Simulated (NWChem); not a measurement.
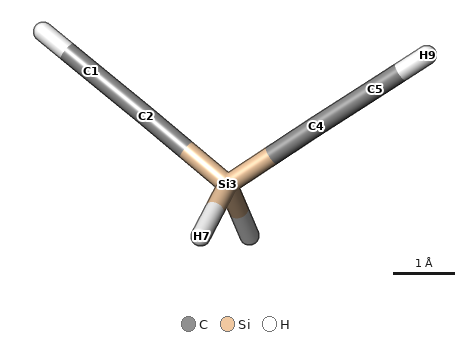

*The structure as given in the input (stick view, seen at a tilt; atoms are numbered from 1 in the order of the input).*

Bond lengths as drawn: C–C 1.21 Å, C–H 1.07 Å, C–Si 1.82 Å and H–Si 1.48 Å.

**Single-point calculation, with input and output: C4H4Si (charge +1) (part 1 of 4)**

- system: C4H4Si, charge +1, multiplicity 2
- method: HF/3-21G, UHF (NWChem 7.3.0)

The run did not end well. The geometry is that of the parent species in another charge or spin state. The geometry comes from this level: PBE0-D4/def2-TZVP.

**Output**
```
Northwest Computational Chemistry Package (NWChem) 7.3.0
             --------------------------------------------------------

           Job information
           ---------------

    nwchem branch   = 7.3.0
    use scalapack   = T
    input           = calc.nw
    prefix          = calc.
    data base       = ./calc.db
    status          = startup
    nproc           =        1

           Memory information
           ------------------

    heap     =     28835836 doubles =      220.0 Mbytes
    stack    =    115343361 doubles =      880.0 Mbytes
    global   =    144179200 doubles =     1100.0 Mbytes (distinct from heap & stack)
    total    =    288358397 doubles =     2200.0 Mbytes
    verify   = yes
    hardfail = no

           Directory information
           ---------------------

  0 permanent = .
  0 scratch   = .

                                NWChem Input Module
                                -------------------

                                     C4H4Si hf
                                     ---------

 Scaling coordinates for geometry "geometry" by  1.889725989
 (inverse scale =  0.529177249)

                             Geometry "geometry" -> ""
                             -------------------------

 Output coordinates in angstroms (scale by  1.889725989 to convert to a.u.)

  No.       Tag          Charge          X              Y              Z
 ---- ---------------- ---------- -------------- -------------- --------------
    1 C                    6.0000     1.98610000    -0.06800000     1.69300000
    2 C                    6.0000     1.24500000    -0.31820000     0.77580000
    3 Si                  14.0000     0.13950000    -0.71380000    -0.61640000
    4 C                    6.0000    -1.25290000     0.45960000    -0.64840000
    5 C                    6.0000    -2.18060000     1.22870000    -0.68170000
    6 H                    1.0000     2.63960000     0.15560000     2.50510000
    7 H                    1.0000     0.89610000    -0.61140000    -1.88580000
    8 H                    1.0000    -0.38460000    -2.08930000    -0.45010000
    9 H                    1.0000    -2.99980000     1.91030000    -0.70860000

      Atomic Mass
      -----------

      C                 12.000000
      Si                27.976930
      H                  1.007825

 Effective nuclear repulsion energy (a.u.)     162.9975805025

            Nuclear Dipole moment (a.u.)
            ----------------------------
        X                 Y               Z
 ---------------- ---------------- ----------------
     1.6816671572    -5.3203345482    -4.4159116901

            XYZ format geometry
            -------------------
     9
 geometry
 C                     1.98610000    -0.06800000     1.69300000
 C                     1.24500000    -0.31820000     0.77580000
 Si                    0.13950000    -0.71380000    -0.61640000
 C                    -1.25290000     0.45960000    -0.64840000
 C                    -2.18060000     1.22870000    -0.68170000
 H                     2.63960000     0.15560000     2.50510000
 H                     0.89610000    -0.61140000    -1.88580000
 H                    -0.38460000    -2.08930000    -0.45010000
 H                    -2.99980000     1.91030000    -0.70860000

 ==============================================================================
                                internuclear distances
 ------------------------------------------------------------------------------
       center one      |      center two      | atomic units |  angstroms
 ------------------------------------------------------------------------------
    2 C                |   1 C                |     2.27795  |     1.20544
    3 Si               |   2 C                |     3.44161  |     1.82122
    4 C                |   3 Si               |     3.44152  |     1.82117
    5 C                |   4 C                |     2.27808  |     1.20551
    6 H                |   1 C                |     2.01463  |     1.06610
    7 H                |   3 Si               |     2.79929  |     1.48132
    8 H                |   3 Si               |     2.79931  |     1.48133
    9 H                |   5 C                |     2.01448  |     1.06602
 ------------------------------------------------------------------------------
                         number of included internuclear distances:          8
 ==============================================================================

 ==============================================================================
                                 internuclear angles
 ------------------------------------------------------------------------------
        center 1       |       center 2       |       center 3       |  degrees
 ------------------------------------------------------------------------------
    2 C                |   1 C                |   6 H                |   179.83
    1 C                |   2 C                |   3 Si               |   179.26
    2 C                |   3 Si               |   4 C                |   109.73
    2 C                |   3 Si               |   7 H                |   109.27
    2 C                |   3 Si               |   8 H                |   109.31
    4 C                |   3 Si               |   7 H                |   109.32
    4 C                |   3 Si               |   8 H                |   109.25
    7 H                |   3 Si               |   8 H                |   109.94
    3 Si               |   4 C                |   5 C                |   179.26
    4 C                |   5 C                |   9 H                |   179.83
 ------------------------------------------------------------------------------
                            number of included internuclear angles:         10
 ==============================================================================

 Summary of "ao basis" -> "" (spherical)
 ------------------------------------------------------------------------------
       Tag                 Description            Shells   Functions and Types
 ---------------- ------------------------------  ------  ---------------------
 *                           3-21G                    on all atoms

                      Basis "ao basis" -> "ao basis" (spherical)
                      -----
  [basis functions not shown]

 Summary of "ao basis" -> "ao basis" (spherical)
 ------------------------------------------------------------------------------
       Tag                 Description            Shells   Functions and Types
 ---------------- ------------------------------  ------  ---------------------
 C                           3-21G                   5        9   3s2p
 Si                          3-21G                   7       13   4s3p
 H                           3-21G                   2        2   2s

                                 NWChem SCF Module
                                 -----------------

                                     C4H4Si hf

  ao basis        = "ao basis"
  functions       =    57
  atoms           =     9
  alpha electrons =    21
  beta  electrons =    20
  charge          =   1.00
  wavefunction    = UHF
  input vectors   = atomic
  output vectors  = ./calc.movecs
  use symmetry    = F
  symmetry adapt  = F

 Summary of "ao basis" -> "ao basis" (spherical)
 ------------------------------------------------------------------------------
       Tag                 Description            Shells   Functions and Types
 ---------------- ------------------------------  ------  ---------------------
 C                           3-21G                   5        9   3s2p
 Si                          3-21G                   7       13   4s3p
 H                           3-21G                   2        2   2s

 Forming initial guess at       0.0s

      Superposition of Atomic Density Guess
      -------------------------------------

 Sum of atomic energies:        -439.17306405

 Renormalizing density from      42.00 to     41

      Non-variational initial energy
      ------------------------------

 Total energy =    -434.508865
 1-e energy   =    -902.918923
 2-e energy   =     305.412478
 HOMO         =      -0.580523
 LUMO         =      -0.227821

 Starting SCF solution at       0.1s

 ----------------------------------------------
         Quadratically convergent UHF

 Convergence threshold     :          1.000E-08
 Maximum no. of iterations :           80
 Integral*density screening:          1.000E-10
 ----------------------------------------------

              iter       energy          gnorm     gmax       time
             ----- ------------------- --------- --------- --------
                 1     -439.7549859253  8.29D-01  1.63D-01      0.2
                 2     -439.8466029772  2.97D-01  6.36D-02      0.5
                 3     -439.8652727670  1.56D-02  5.51D-03      0.8
  ga_iter_lsolve: convergence stagnant ... aborting solve

 Disabled NR: increased maxiter to  90

                 4     -439.8654664142  1.59D-02  4.13D-03      1.5
                 5     -439.8655453060  1.21D-02  3.68D-03      1.7
                 6     -439.8656115518  1.32D-02  2.70D-03      1.9
                 7     -439.8657006196  1.44D-02  2.73D-03      2.2
                 8     -439.8662845506  6.48D-02  1.83D-02      2.6
                 9     -439.8666699289  9.50D-02  2.55D-02      3.2
                10     -439.8683711826  1.05D-01  2.58D-02      3.5
                11     -439.8753544469  8.57D-02  2.20D-02      3.8
                12     -439.8798874362  8.66D-02  1.60D-02      4.1
                13     -439.8825168248  4.98D-02  1.31D-02      4.3
                14     -439.8844883307  4.72D-02  1.09D-02      4.5
                15     -439.8851753367  3.26D-02  8.06D-03      4.8
                16     -439.8855466870  2.79D-02  5.70D-03      5.0
                17     -439.8858037319  1.85D-02  4.11D-03      5.2
                18     -439.8859087642  1.29D-02  2.83D-03      5.4
                19     -439.8859612307  1.22D-02  3.50D-03      5.7
                20     -439.8860646764  1.36D-02  2.29D-03      5.9
                21     -439.8861313468  1.05D-02  2.19D-03      6.1
                22     -439.8861769890  1.02D-02  2.05D-03      6.4
                23     -439.8862091961  7.69D-03  1.15D-03      6.6
                24     -439.8862250327  4.32D-03  7.95D-04      6.8
                25     -439.8862308223  3.49D-03  6.14D-04      7.0
                26     -439.8862338375  1.90D-03  2.80D-04      7.3
                27     -439.8862349374  1.00D-03  1.85D-04      7.5
                28     -439.8862352429  7.82D-04  1.68D-04      7.7
                29     -439.8862354788  8.39D-04  2.09D-04      7.9
                30     -439.8862357461  8.40D-04  1.54D-04      8.2
                31     -439.8862360794  9.81D-04  1.50D-04      8.4
                32     -439.8862363550  7.76D-04  1.60D-04      8.6
                33     -439.8862365675  5.69D-04  1.02D-04      8.8
                34     -439.8862366768  3.58D-04  5.37D-05      9.1
                35     -439.8862367033  2.42D-04  4.24D-05      9.3
                36     -439.8862367142  9.01D-05  1.49D-05      9.4
                37     -439.8862367170  8.55D-05  1.77D-05      9.6
                38     -439.8862367193  7.43D-05  1.36D-05      9.9
                39     -439.8862367214  7.21D-05  1.55D-05     10.1
                40     -439.8862367230  6.12D-05  1.37D-05     10.3
                41     -439.8862367245  6.71D-05  1.47D-05     10.5
                42     -439.8862367255  4.88D-05  1.11D-05     10.7
                43     -439.8862367263  4.17D-05  1.20D-05     10.9
                44     -439.8862367266  2.81D-05  5.05D-06     11.2
                45     -439.8862367269  3.67D-05  1.05D-05     11.4
                46     -439.8862367273  3.06D-05  9.40D-06     11.6
                47     -439.8862367275  1.67D-05  3.31D-06     11.8
                48     -439.8862367275  1.39D-05  3.73D-06     12.0
                49     -439.8862367276  1.10D-05  1.62D-06     12.3
                50     -439.8862367276  7.48D-06  2.23D-06     12.5
                51     -439.8862367276  3.84D-06  9.16D-07     12.6
                52     -439.8862367276  2.73D-06  1.00D-06     12.8
                53     -439.8862367276  1.52D-06  2.82D-07     13.1
                54     -439.8862367276  2.39D-06  8.24D-07     13.3
                55     -439.8862367276  2.39D-06  3.69D-07     13.6
                56     -439.8862367276  3.73D-06  1.37D-06     14.0
                57     -439.8862367277  6.29D-06  2.61D-06     14.4
                58     -439.8862367277  3.79D-06  1.28D-06     14.6
                59     -439.8862367277  2.65D-06  1.10D-06     14.8
                60     -439.8862367277  1.38D-06  2.28D-07     15.0
                61     -439.8862367277  2.69D-06  1.12D-06     15.3
                62     -439.8862367277  2.29D-06  3.61D-07     15.6
                63     -439.8862367277  5.26D-06  2.29D-06     15.9
                64     -439.8862367277  4.90D-06  2.14D-06     16.2
                65     -439.8862367277  2.45D-06  6.38D-07     16.5
                66     -439.8862367277  2.95D-06  1.31D-06     16.7
                67     -439.8862367277  9.02D-07  1.60D-07     17.0
                68     -439.8862367277  1.37D-06  5.99D-07     17.2
                69     -439.8862367277  5.53D-07  1.11D-07     17.4
                70     -439.8862367277  7.48D-07  3.35D-07     17.6
                71     -439.8862367277  2.87D-07  6.90D-08     17.8
                72     -439.8862367277  4.76D-07  2.04D-07     18.1
                73     -439.8862367277  2.96D-07  9.47D-08     18.3
                74     -439.8862367277  5.97D-07  2.56D-07     18.6
                75     -439.8862367277  5.20D-07  2.30D-07     18.9
                76     -439.8862367277  2.74D-07  8.38D-08     19.2
                77     -439.8862367277  3.13D-07  1.34D-07     19.5
                78     -439.8862367277  2.26D-07  8.45D-08     19.7
                79     -439.8862367277  2.68D-07  1.24D-07     20.0
                80     -439.8862367277  1.01D-07  2.72D-08     20.3
                81     -439.8862367277  2.19D-07  9.91D-08     20.5
                82     -439.8862367277  2.10D-07  8.63D-08     21.0
                83     -439.8862367277  3.80D-07  1.67D-07     21.4
                84     -439.8862367277  3.63D-07  1.51D-07     21.8
                85     -439.8862367277  4.52D-07  2.04D-07     22.1
                86     -439.8862367277  3.26D-07  1.53D-07     22.3
                87     -439.8862367277  1.55D-07  6.46D-08     22.6
                88     -439.8862367277  1.58D-07  7.07D-08     22.9
                89     -439.8862367277  1.06D-07  4.37D-08     23.2
                90     -439.8862367277  1.06D-07  4.56D-08     23.4

      Calculation failed to converge
      ------------------------------

       Final UHF  results
       ------------------

         Total SCF energy =   -439.886236727669
      One electron energy =   -918.042390137263
      Two electron energy =    315.158572907057
 Nuclear repulsion energy =    162.997580502537

                       Sz =      0.5000
                 Sz(Sz+1) =      0.7500
                      S^2 =      0.7568

        Time for solution =     23.3s

          Final alpha eigenvalues
          -----------------------

              1
    1  -68.5398
    2  -11.5491
    3  -11.5305
    4  -11.3461
    5  -11.3212
    6   -6.3404
    7   -4.4366
    8   -4.4365
    9   -4.4355
   10   -1.4142
   11   -1.1812
   12   -1.0641
   13   -1.0026
   14   -0.8782
   15   -0.8139
   16   -0.7959
   17   -0.7643
   18   -0.7044
   19   -0.6807
   20   -0.5579
   21   -0.5514
   22   -0.1403
   23   -0.1151
   24   -0.0230
   25    0.0221
   26    0.0517
   27    0.0604
   28    0.1176
   29    0.1319
   30    0.1791
   31    0.1810

          Final beta eigenvalues
          ----------------------
```

Run time: the NWChem run behind this (9 atoms in its input) lasted 24 s of wall time on one thread of Intel Xeon 6975P-C (Granite Rapids). Command: `nwchem calc.nw > calc.out`. The host was shared with other jobs, which can slow a run.
